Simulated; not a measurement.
C4H4: several calculations on one system

### Relaxation

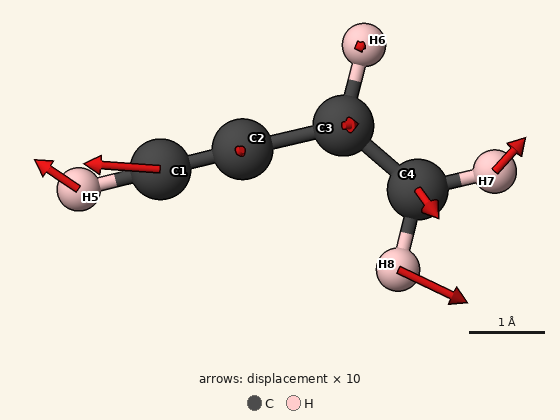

A relaxation of C4H4 (coarse preliminary run). The starting structure is drawn; red arrows show the displacements, 10 times their true length. The two geometries are superimposed by the best rigid fit.

The picture is a ball-and-stick view, seen at a tilt.

Computed with RKS PBE-D4/def2-SVP. Set-up: force threshold 0.03 eV/Å; at most 250 steps.

What happened in the run?

The largest moves after the best rigid fit, 0.11 Å, are those of C1 and H8. By element the largest moves are C 0.11 Å, H 0.11 Å. Some distances before and after: C1–C2 1.136 → 1.227 Å, C1–H5 1.132 → 1.081 Å, C4–H7 1.064 → 1.100 Å, C3–C4 1.319 → 1.354 Å. Among the angles between lasting bonds that change: C3–C4–H7 126.2° → 120.7°, C3–C4–H8 116.7° → 121.4°, C4–C3–H6 116.2° → 119.2°. The optimiser took 6 steps. The run took of the order of 17 core-seconds on a shared host.

### Relaxation

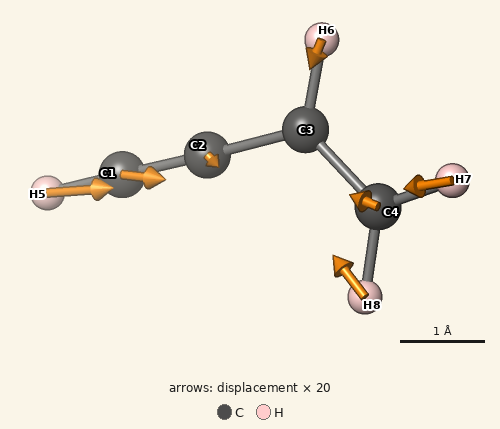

A relaxation of C4H4. The starting structure is drawn; orange arrows show the displacements, 20 times their true length. The two geometries are superimposed by the best rigid fit.

The picture is a ball-and-stick view, seen at a tilt.

Theory: RKS PBE0-D4/def2-TZVP. Settings: force threshold 0.005 eV/Å; at most 200 steps.

> Which element moves most?

Hydrogen: up to 0.047 Å, against 0.031 Å for carbon.

> Describe the change and its energy.

The energy falls by 6.33 kJ/mol in 4 accepted moves (5 points after the start). Largest force component: 1.2 eV/Å at the start, 0.0023 eV/Å at the end. The line search rejected the trial step at point 3 of the run, counted from 0. H5 moves most after the best rigid fit: 0.047 Å. By element the largest moves are H 0.047 Å, C 0.031 Å. Some distances before and after: C1–C2 1.227 → 1.203 Å, C3–C4 1.354 → 1.332 Å, C3–H6 1.106 → 1.087 Å, C4–H7 1.100 → 1.083 Å.

### Scan

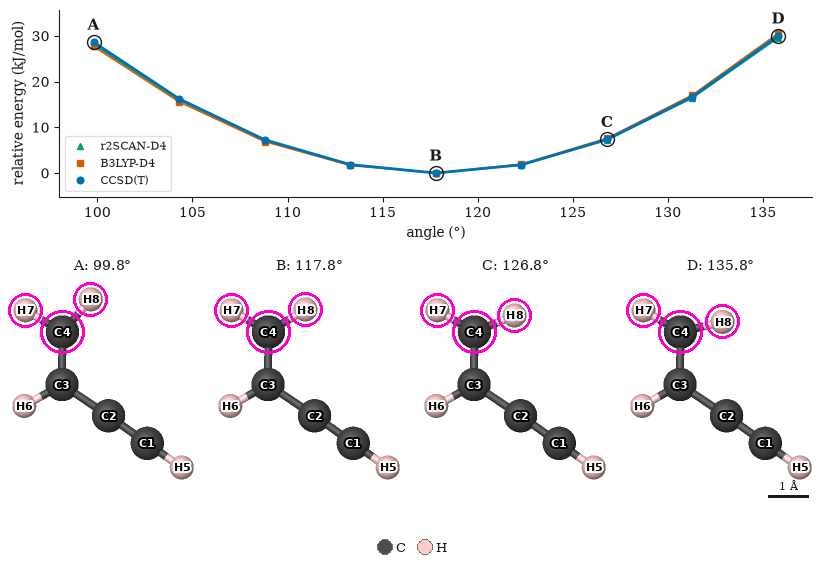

A scan of C4H4: the H8–C4–H7 angle is varied, with the rest of the molecule carried along rigidly. The lettered frames are marked on the plot, at the values of CCSD(T). Style: ball-and-stick. Shown onto the plane of the angle. The ringed atoms are those of the scanned coordinate.

Single-point energies from the program with CCSD(T), B3LYP-D4, r2SCAN-D4 in the def2-TZVPP basis, on geometries moved rigidly from the minimum at PBE0-D4/def2-TZVP. Coupled cluster with a frozen core. Energies are counted from the PBE0-D4/def2-TZVP minimum geometry at the same level.

Q: Describe the profile.

A: With CCSD(T): the lowest computed point lies at the angle 117.8° (0.0 kJ/mol). At the ends of the scan the energy is 28.6 kJ/mol (99.8°) and 30.0 kJ/mol (135.8°). The curvature at the lowest point is about 6.1 eV/rad². At 135.8° the levels give r2SCAN-D4 29.6 kJ/mol, CCSD(T) 30.0 kJ/mol, B3LYP-D4 30.5 kJ/mol. Closest to CCSD(T) there is r2SCAN-D4. At 99.8° to 135.8° the mean-field solution behind CCSD(T) isn't stable (a lower one of broken symmetry exists), so those energies are less reliable.

### Scan

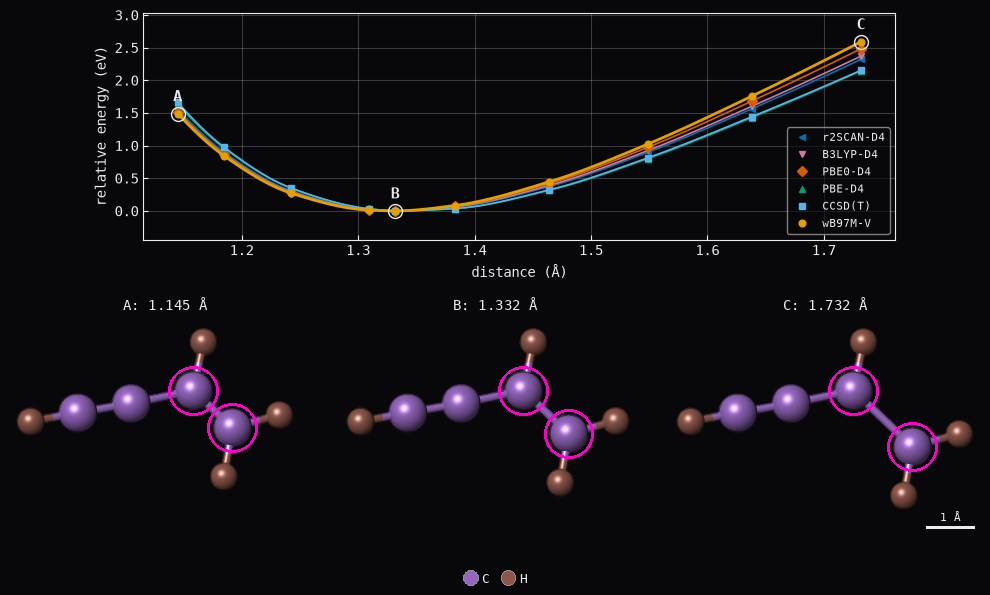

A scan of C₄H₄: one C–C bond length is varied, with the rest of the molecule carried along rigidly. The lettered frames are marked on the plot, at the values of wB97M-V. A ball-and-stick model, seen at a tilt. The ringed atoms are those of the scanned coordinate.

Levels of theory: wB97M-V, CCSD(T), PBE-D4, PBE0-D4, B3LYP-D4, r2SCAN-D4 (def2-TZVPP), on geometries moved rigidly from the minimum at PBE0-D4/def2-TZVP. Coupled cluster with a frozen core. Energies are counted from the PBE0-D4/def2-TZVP minimum geometry at the same level.

**Describe the profile.**

With wB97M-V: the lowest computed point lies at the distance 1.332 Å (0.000 eV). The curvature at the lowest point is about 62 eV/Å² (10 mdyn/Å). The well is steeper on the short side, as for any bond. At 1.732 Å the levels give PBE-D4 2.144 eV, CCSD(T) 2.153 eV, r2SCAN-D4 2.321 eV, B3LYP-D4 2.371 eV, PBE0-D4 2.484 eV, wB97M-V 2.591 eV. Closest to CCSD(T) there is PBE-D4. At 1.309 Å to 1.732 Å the mean-field solution behind CCSD(T) isn't stable (a lower one of broken symmetry exists), so those energies are less reliable.

The computed points:

Energies in eV.

```csv
distance (Å),wB97M-V,CCSD(T),PBE-D4,PBE0-D4,B3LYP-D4,r2SCAN-D4
1.145,1.490,1.661,1.633,1.519,1.524,1.557
1.185,0.841,0.974,0.959,0.865,0.873,0.897
1.242,0.274,0.354,0.350,0.290,0.297,0.311
1.309,0.012,0.033,0.033,0.017,0.019,0.023
1.332,0.000,0.000,0.000,0.000,0.000,0.000
1.383,0.082,0.036,0.034,0.072,0.063,0.056
1.464,0.444,0.321,0.313,0.416,0.390,0.373
1.549,1.024,0.813,0.800,0.974,0.925,0.897
1.638,1.755,1.441,1.426,1.680,1.600,1.562
1.732,2.591,2.153,2.144,2.484,2.371,2.321
```
